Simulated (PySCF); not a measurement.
## Run report: GeSiPNH₆, EPR calculation

GeSiPNH₆, multiplicity 3, computed with UKS B3LYP, IGLO-III on N P Si, def2-TZVP-core on Ge, pcH-1 on H, non-relativistic, mean-field spin-orbit, GIAO (PySCF 2.14.0).

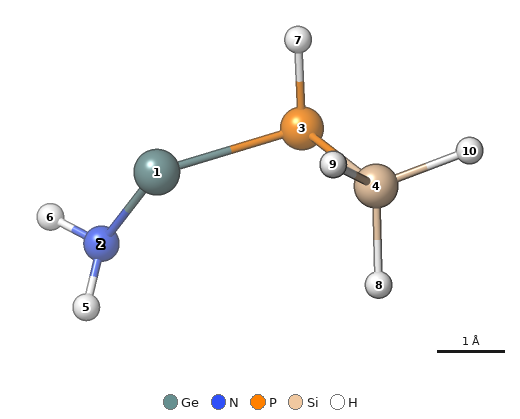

*The structure as given in the input (ball-and-stick view, seen at a tilt; atoms are numbered from 1 in the order of the input). Sticks mark near contacts.*

Bond lengths as drawn: Ge–N 1.84 Å, Ge–P 2.36 Å, H–N 1.02 Å, H–P 1.43 Å, H–Si 1.49 to 1.50 Å and P–Si 2.27 Å.

Input:
```
{"job": {"kind": "epr"}, "charge": 0, "multiplicity": 3}
Ge    -0.358088     0.363506     1.406922
N     -1.634984     1.693287     1.474521
P      1.145816     0.638815    -0.395826
Si     0.755401    -1.356866    -1.398018
H     -2.605117     1.417607     1.344409
H     -1.562892     2.383586     2.218146
H      2.319162     0.201371     0.294797
H     -0.575527    -1.259100    -2.066522
H      0.748478    -2.506298    -0.443496
H      1.809309    -1.601475    -2.433435
```

The first line tells a small driver script what to run in PySCF; the rest is the geometry in Å.

Run on 1 CPU thread, shared host.

Launched with:
```bash
OMP_NUM_THREADS=1 python <driver script> task.json out
```

The program's output:
```
UKS, coarse grid
  cycle   1  E = -2766.21969041  |g| = 1.34e+00
  cycle   2  E = -2766.00515130  |g| = 1.06e+00
  cycle   3  E = -2766.16673904  |g| = 6.20e-01
  cycle   4  E = -2766.30783568  |g| = 1.60e-01
  cycle   5  E = -2766.31459942  |g| = 5.16e-02
  cycle   6  E = -2766.31574162  |g| = 1.40e-02
  cycle   7  E = -2766.31588510  |g| = 2.65e-03
  cycle   8  E = -2766.31588803  |g| = 1.38e-03
  cycle   9  E = -2766.31589145  |g| = 6.21e-04
UKS, final grid
  cycle   1  E = -2766.31587629  |g| = 9.72e-04
  cycle   2  E = -2766.31587484  |g| = 2.05e-03
  cycle   3  E = -2766.31587676  |g| = 1.23e-04
  cycle   4  E = -2766.31587677  |g| = 4.98e-05
  cycle   5  E = -2766.31587677  |g| = 2.11e-05
E = -2766.31587677 Eh   <S^2> = 2.0064 (exact 2.0000)
g shifts (ppm)      1          2          3
  rmc          -164       -164       -164
  gc             31          6          0
  oz_so       -8612       3237       4954
  total       -8744       3080       4790
hyperfine (MHz)  atom isotope    a_iso     a_fc   dipolar eigenvalues
    0  73Ge    -119.61    -123.22    -32.67      4.15     28.52
    1   14N       3.20       3.11     -6.27     -5.37     11.64
    2   31P     -17.20     -16.56    -73.68    -68.67    142.35
    3  29Si     -32.31     -32.34     -2.51      0.93      1.58
    4    1H       9.98       9.95     -7.78     -2.60     10.37
    5    1H      13.88      13.85     -7.79     -2.59     10.37
    6    1H      12.63      12.59     -4.82      0.56      4.27
    7    1H      -1.06      -1.06     -1.75     -0.53      2.29
    8    1H       2.85       2.85     -1.77     -0.71      2.48
    9    1H      19.27      19.28     -1.16     -0.54      1.70
zero-field splitting (cm-1)  D = -27.9857  E = -0.8483  (spin-spin -0.0651, spin-orbit -28.0426)
```

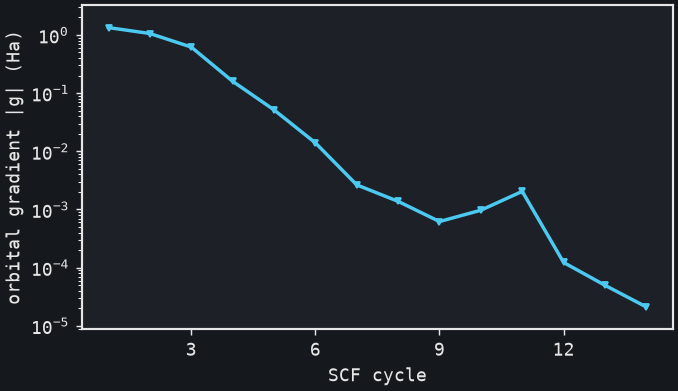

*Convergence of the self-consistent field: orbital gradient |g| against the SCF cycle.*

All cycles printed in the log are drawn one after another.

Results in brief:

| quantity | value |
| --- | --- |
| outcome | converged |
| total energy | −2766.315877 hartree |
| ⟨S²⟩ | 2.006 |
| isotropic g | 2.0020 |
| wall time | 2.1 min |
| peak memory | 1.1 GiB |

Hardware: one thread of AMD EPYC 7R43. The machine was shared with other jobs.
